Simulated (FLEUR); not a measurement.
# Fe2/Cr1/Fe2 (001) trilayer: which magnetic order is lowest, part 2 of 2

Aim: find out whether Fe2/Cr1/Fe2 (001) trilayer carries moments, and which collinear order costs least.

FLEUR MaX-R8.1; PBE; all-electron FLAPW film, Dirac cores, scalar-relativistic bands.

So far. Step 2 (Order 1, typed as ferro ++++): After 57 cycles the largest moment stands at 2.97 μB.

## (3) Start 2: antiferro ++--

An opposed order shows whether neighbours prefer unlike signs.

The input, inp.xml:

```
<?xml version="1.0" encoding="UTF-8" standalone="no"?>
<fleurInput fleurInputVersion="0.39">
   <comment>
      Fe4Cr
   </comment>
   <calculationSetup>
      <cutoffs Kmax="3.68" Gmax="11.0" GmaxXC="11.0" numbands="0"/>
      <scfLoop itmax="170" minDistance="0.00001" maxIterBroyd="15" imix="Anderson" alpha="0.03" precondParam="0.0" spinf="2.0" sdNocoIR="T"/>
      <coreElectrons ctail="T" frcor="F" kcrel="0" coretail_lmax="0"/>
      <xcFunctional name="pbe" relativisticCorrections="F"/>
      <magnetism jspins="2"/>
      <soc l_soc="F" theta="0.0" phi="0.0" spav="F"/>
      <expertModes spex="0" secvar="F"/>
      <geometryOptimization l_f="F" forcealpha="1.0" forcemix="BFGS" epsdisp="0.00001" epsforce="0.00001"/>
      <ldaU l_linMix="F" mixParam="0.05" spinf="1.0"/>
   </calculationSetup>
   <cell>
      <bzIntegration valenceElectrons="78.0" mode="hist" fermiSmearingEnergy="0.00183747">
         <kPointListSelection listName="default-1"/>
         <xi:include xmlns:xi="http://www.w3.org/2001/XInclude" href="kpts.xml"> </xi:include>
      </bzIntegration>
      <xi:include xmlns:xi="http://www.w3.org/2001/XInclude" href="sym.xml"> </xi:include>
      <filmLattice scale="1.0" dVac="16.09" dTilda="18.59">
         <bravaisMatrixFilm>
            <row-1>    5.4159550731035999     0.0000000000000000</row-1>
            <row-2>    0.0000000000000000     5.4159550731035999</row-2>
         </bravaisMatrixFilm>
         <vacuumEnergyParameters vacuum="1" spinUp="-.25" spinDown="-.25"/>
         <vacuumEnergyParameters vacuum="2" spinUp="-.25" spinDown="-.25"/>
      </filmLattice>
   </cell>
   <atomSpecies>
      <species name="Iron (Fe) 2.801" element="Fe" atomicNumber="26">
         <mtSphere radius="2.23" gridPoints="737" logIncrement="0.016"/>
         <atomicCutoffs lmax="8" lnonsphr="6"/>
         <electronConfig flipSpins="F">
            <coreConfig>(1s1/2) (2s1/2) (2p1/2) (2p3/2)</coreConfig>
            <valenceConfig>(3s1/2) (3p1/2) (3p3/2) (4s1/2) (3d3/2) (3d5/2)</valenceConfig>
            <stateOccupation state="(3d3/2)" spinUp="1.4005" spinDown="0.9995"/>
            <stateOccupation state="(3d5/2)" spinUp="3.0" spinDown="0.6"/>
         </electronConfig>
         <energyParameters s="4" p="4" d="3" f="4"/>
         <lo type="SCLO" l="0" n="3" eDeriv="0"/>
         <lo type="SCLO" l="1" n="3" eDeriv="0"/>
      </species>
      <species name="Chromium (Cr)" element="Cr" atomicNumber="24">
         <mtSphere radius="2.23" gridPoints="737" logIncrement="0.016"/>
         <atomicCutoffs lmax="8" lnonsphr="6"/>
         <electronConfig flipSpins="F">
            <coreConfig>(1s1/2) (2s1/2) (2p1/2) (2p3/2)</coreConfig>
            <valenceConfig>(3s1/2) (3p1/2) (3p3/2) (4s1/2) (3d3/2) (3d5/2)</valenceConfig>
            <stateOccupation state="(4s1/2)" spinUp="0.500000" spinDown="0.500000"/>
            <stateOccupation state="(3d3/2)" spinUp="1.000000" spinDown="1.000000"/>
            <stateOccupation state="(3d5/2)" spinUp="1.500000" spinDown="1.500000"/>
         </electronConfig>
         <energyParameters s="4" p="4" d="3" f="4"/>
         <lo type="SCLO" l="0" n="3" eDeriv="0"/>
         <lo type="SCLO" l="1" n="3" eDeriv="0"/>
      </species>
      <species name="Iron (Fe) -2.801" element="Fe" atomicNumber="26">
         <mtSphere radius="2.23" gridPoints="737" logIncrement="0.016"/>
         <atomicCutoffs lmax="8" lnonsphr="6"/>
         <electronConfig flipSpins="F">
            <coreConfig>(1s1/2) (2s1/2) (2p1/2) (2p3/2)</coreConfig>
            <valenceConfig>(3s1/2) (3p1/2) (3p3/2) (4s1/2) (3d3/2) (3d5/2)</valenceConfig>
            <stateOccupation state="(3d3/2)" spinUp="0.9995" spinDown="1.4005"/>
            <stateOccupation state="(3d5/2)" spinUp="0.6" spinDown="3.0"/>
         </electronConfig>
         <energyParameters s="4" p="4" d="3" f="4"/>
         <lo type="SCLO" l="0" n="3" eDeriv="0"/>
         <lo type="SCLO" l="1" n="3" eDeriv="0"/>
      </species>
   </atomSpecies>
   <atomGroups>
      <atomGroup species="Iron (Fe) 2.801">
         <filmPos label="                   1">.0000000000 .0000000000 -5.4159438709</filmPos>
         <force calculate="T" relaxXYZ="TTT"/>
      </atomGroup>
      <atomGroup species="Iron (Fe) 2.801">
         <filmPos label="                   2">1.000/2.000 1.000/2.000 -2.7079719354</filmPos>
         <force calculate="T" relaxXYZ="TTT"/>
      </atomGroup>
      <atomGroup species="Chromium (Cr)">
         <filmPos label="                   3">.0000000000 .0000000000 .0000000000</filmPos>
         <force calculate="T" relaxXYZ="TTT"/>
      </atomGroup>
      <atomGroup species="Iron (Fe) -2.801">
         <filmPos label="                   4">1.000/2.000 1.000/2.000 2.7079719354</filmPos>
         <force calculate="T" relaxXYZ="TTT"/>
      </atomGroup>
      <atomGroup species="Iron (Fe) -2.801">
         <filmPos label="                   5">.0000000000 .0000000000 5.4159438709</filmPos>
         <force calculate="T" relaxXYZ="TTT"/>
      </atomGroup>
   </atomGroups>
   <output dos="F" band="F" slice="F">
      <bandDOS minEnergy="-.5*Htr" maxEnergy="0.5*Htr" sigma="0.015" storeEVData="T"/>
      <plotting iplot="0" polar="F">
         <plot TwoD="T" vec1="  1.0  0.0  0.0" vec2="  0.0  1.0  0.0" vec3="  0.0  0.0  1.0" zero="  0.0  0.0 -0.5" file="plot"/>
      </plotting>
      <moessbauerParams electricFieldGradient="F" isomerShift="F" coreHyperfine="F" valenceHyperfine="F"/>
   </output>
</fleurInput>
```

The input, crystal.txt:

```
Fe4Cr
&input film=T cartesian=F /
2.86600000000  0.00000000000  0.00000000000
0.00000000000  2.86600000000  0.00000000000
0.00000000000  0.00000000000  1.00000000000
1.8897261246
1.0 1.0 1.0

5
26 0.00000000000  0.00000000000  -5.41594387088 : 2.801
26 0.50000000000  0.50000000000  -2.70797193544 : 2.801
24 0.00000000000  0.00000000000  0.00000000000
26 0.50000000000  0.50000000000  2.70797193544 : -2.801
26 0.00000000000  0.00000000000  5.41594387088 : -2.801

&kpt div1=20 div2=20 div3=1 gamma=T /
```

Run with:

```console
$ OMP_NUM_THREADS=1 inpgen -f crystal.txt > inpgen.log  # inp.xml is then edited as shown
$ OMP_NUM_THREADS=1 mpirun -n 4 fleur_MPI > fleur.log
```

The program printed:

```text
[banner, memory and clock lines left out]
Welcome to FLEUR        (www.flapw.de)
      MaX-Release 8.1          (www.max-centre.eu)

 ========== k-point set info ==========
 Selected k-point list: default-1
 k-point list type: mesh
 0 x 0 x 0
 Number of k points: 68

 ------------Calculation Setup---------------------------
 Number of PE/node        :            4
 Number of OMP-threads    :            1
 k-points in parallel     :            4
 pe's per k-point         :            1
 No of k-point loops      :           17
 Eigenvalue solver        :       lapack
 Number of basis functions:          510
 Approximate size of matrices (H+S) per k-point:         0.008 GB
 Iteration:     1   Distance:      47.27511577 me/bohr^3
 Iteration:     2   Distance:      30.28079147 me/bohr^3
 Iteration:     3   Distance:      14.83635696 me/bohr^3
 Iteration:     4   Distance:      17.56377911 me/bohr^3
 Iteration:     5   Distance:      13.62414580 me/bohr^3
 Iteration:     6   Distance:      10.80206342 me/bohr^3
 Iteration:     7   Distance:      10.77357286 me/bohr^3
 Iteration:     8   Distance:       8.22628689 me/bohr^3
 Iteration:     9   Distance:       7.96326266 me/bohr^3
 Iteration:    10   Distance:       5.82557355 me/bohr^3
[... 35 iterations left out ...]
 Iteration:    46   Distance:       0.00028117 me/bohr^3
 Iteration:    47   Distance:       0.00022216 me/bohr^3
 Iteration:    48   Distance:       0.00027275 me/bohr^3
 Iteration:    49   Distance:       0.00009261 me/bohr^3
 Iteration:    50   Distance:       0.00010921 me/bohr^3
 Iteration:    51   Distance:       0.00003564 me/bohr^3
 Iteration:    52   Distance:       0.00003268 me/bohr^3
 Iteration:    53   Distance:       0.00002143 me/bohr^3
 Iteration:    54   Distance:       0.00001232 me/bohr^3
 Iteration:    55   Distance:       0.00000846 me/bohr^3

 ********************************************************************
 Run finished successfully
 Stop message:
   all done
 ********************************************************************

--- out.xml (last complete iteration) ---
<iteration numberForCurrentRun="   55" overallNumber="   55">
         [... left out ...]
         <bandgap value="0.0041274885" units="eV"/>
         <sumValenceSingleParticleEnergies value="-101.3089283093" units="Htr"/>
         <FermiEnergy value="-0.1364751823" units="Htr"/>
         <valenceDensity>
            <mtCharges spin="1">
               <mtCharge atomType="1" total="8.7283914" s="1.1764080" p="3.0937716" d="4.4505422" f="0.0059456"/>
               <mtCharge atomType="2" total="8.3256546" s="1.1833547" p="3.1563018" d="3.9725322" f="0.0105639"/>
               <mtCharge atomType="3" total="6.2170923" s="1.1443831" p="3.1270711" d="1.9312148" f="0.0116113"/>
               <mtCharge atomType="4" total="6.4306412" s="1.1824606" p="3.1708637" d="2.0658357" f="0.0093160"/>
               <mtCharge atomType="5" total="5.7687467" s="1.1564131" p="3.0970303" d="1.5090196" f="0.0051522"/>
            </mtCharges>
            <mtCharges spin="2">
               <mtCharge atomType="1" total="5.7687471" s="1.1564131" p="3.0970303" d="1.5090199" f="0.0051522"/>
               <mtCharge atomType="2" total="6.4306417" s="1.1824606" p="3.1708637" d="2.0658361" f="0.0093160"/>
               <mtCharge atomType="3" total="6.2170902" s="1.1443831" p="3.1270710" d="1.9312127" f="0.0116113"/>
               <mtCharge atomType="4" total="8.3256549" s="1.1833547" p="3.1563018" d="3.9725325" f="0.0105639"/>
               <mtCharge atomType="5" total="8.7283913" s="1.1764080" p="3.0937716" d="4.4505421" f="0.0059456"/>
            </mtCharges>
            <spinDependentCharge spin="1" total="39.0000007" interstitial="3.4100966" mtSpheres="35.4705263" vacuum1="0.0462098" vacuum2="0.0731681"/>
            <spinDependentCharge spin="2" total="38.9999995" interstitial="3.4100965" mtSpheres="35.4705251" vacuum1="0.0731681" vacuum2="0.0462098"/>
            <totalCharge value="78.0000002311"/>
         </valenceDensity>
         [... left out ...]
         <magneticMomentsInMTSpheres units="muBohr">
            <globalMagMoment atomType="1" vec="0.00000   0.00000   2.95964"/>
            <localMagMoment atomType="1" vec="0.00000   0.00000   2.95964"/>
            <globalMagMoment atomType="2" vec="0.00000   0.00000   1.89501"/>
            <localMagMoment atomType="2" vec="0.00000   0.00000   1.89501"/>
            <globalMagMoment atomType="3" vec="0.00000   0.00000   0.00000"/>
            <localMagMoment atomType="3" vec="0.00000   0.00000   0.00000"/>
            <globalMagMoment atomType="4" vec="0.00000   0.00000  -1.89501"/>
            <localMagMoment atomType="4" vec="0.00000   0.00000  -1.89501"/>
            <globalMagMoment atomType="5" vec="0.00000   0.00000  -2.95964"/>
            <localMagMoment atomType="5" vec="0.00000   0.00000  -2.95964"/>
         </magneticMomentsInMTSpheres>
         [... left out ...]
         <totalEnergy value="    -6141.9903336916" units="Htr">
            <sumOfEigenvalues value="    -3616.3615237044">
               <coreElectrons value="-3515.0525953950"/>
               <valenceElectrons value="-101.3089283093"/>
            </sumOfEigenvalues>
            <densityCoulombPotentialIntegral value="-9486.4087215663"/>
            <densityEffectivePotentialIntegral value="-9839.9625859202"/>
            <chargeDenXCDenIntegral value="-272.4290869750"/>
            <FockExchangeEnergyValence value="0.0000000000"/>
            <FockExchangeEnergyCore value="0.0000000000"/>
         [... left out ...]
            <tkbTimesEntropy value="0.0019527908"/>
            <freeEnergy value="-6141.9922864824"/>
            <extrapolationTo0K value="-6141.9913100870"/>
         </totalEnergy>
         <densityConvergence units="me/bohr^3">
            <chargeDensity spin="1" distance="0.0000041971"/>
            <chargeDensity spin="2" distance="0.0000069419"/>
            <overallChargeDensity distance="0.0000077433"/>
            <spinDensity distance="0.0000084649"/>
         </densityConvergence>
      </iteration>
```

The job ended after 6.9 min (4 MPI ranks of Arm Neoverse V2, shared host; peak memory 0.42 GiB).

Spin moment in the muffin-tin sphere by atom:

```
atom  spin moment in the muffin-tin sphere (μB)
 Fe1                                       2.96
 Fe2                                       1.90
 Cr3                                       0.00
 Fe4                                      -1.90
 Fe5                                      -2.96
```

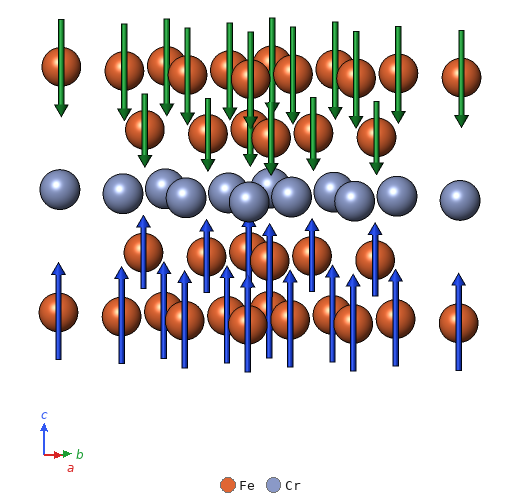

Spin moment in the muffin-tin sphere as arrows, the longest 2.96 μB. Up and down stand for the sign. Arrows give size and sign along the axis of quantisation, drawn up and down the page. The two directions have two colours. 3×2×1 cells are drawn. Some periodic images of atoms are drawn too.

This step gave:

```yaml
free_energy: -167132.1244 eV
program_s_band_gap_on_this_mesh_in_a_metal_only_a_level_spacing: 0.004127 eV
magnetization: 0 μB
final_state: antiferromagnetic
```

It lies 6.75 meV a seeded atom under the first start, and its largest moment is 2.96 μB against 2.97 μB.

## (4) The states side by side

Free energies are divided by the number of seeded atoms.

Orders:

| start | final state | typed order kept | energy over the lowest (meV a seeded atom) | largest sphere moment (μB) | net moment (μB a primitive cell) | mesh matched | CPU time (s) |
| --- | --- | --- | --- | --- | --- | --- | --- |
| ferro ++++ | ferromagnetic, with opposed induced moments | yes | 6.745 | 2.973 | 9.522 | yes | 909.5 |
| antiferro ++-- | antiferromagnetic | yes | 0 | 2.96 | 0 | yes | 1650 |

## (5) Results

| Quantity | Value |
| --- | --- |
| lowest state found | antiferromagnetic (typed antiferro ++--) |
| largest site spin moment | 2.96 μB |
| next finished state | ferromagnetic, with opposed induced moments, 6.75 meV a seeded atom higher |

What this shows: The lowest state found is antiferromagnetic, reached from the start antiferro ++--, with moments up to 2.96 μB. The next finished state costs 6.7 meV a seeded atom. This is the lowest of 2 finished starts, no proof of the ground state. With 4 seeded atoms in the first cell, sign patterns within that cell may remain untried.

[Logs and program files are shortened in this print: banners, set-up blocks, solver, clock and traceback lines can be left out without a mark of their own.]

[Logs are printed without paths, hosts, clocks, repeated set-up lines and the standing remarks that a program may print on its own settings, such as how far it seeks lower states.]

[Hosts, paths, dates, database ids (printed as entryN), source tags and the programs' standing remarks are cut or masked in the printed files.]

[Where a cell is said to come from a database of computed structures, the database is the Materials Project.]
